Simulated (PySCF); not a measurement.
```xyz
5
charge 0, multiplicity 1
O    -1.4438   -0.2090    0.3169
S    -0.0383   -0.0652    0.1399
O     0.9523   -0.2562    1.1451
F     0.2252    1.3305   -0.5418
F     0.3794   -0.9105   -1.1222
```

Work out the structure from the coordinates.

The molecule is SO2F2. SMILES: `O=S(=O)(F)F`.

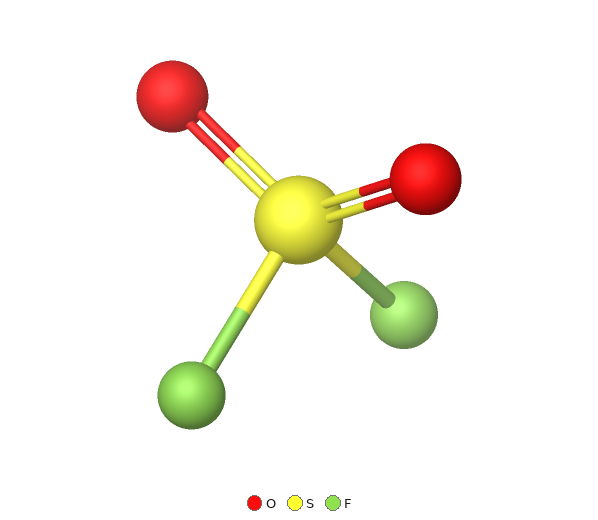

Simulated data, not a measurement (program: PySCF).

The PBE0/pcSseg-1 NMR shielding run behind this (5 atoms in its input) took 4.1 s (wall time) on one thread of Arm Neoverse V1, with a peak memory of 0.4 GiB. The host was shared, so the time is rough.
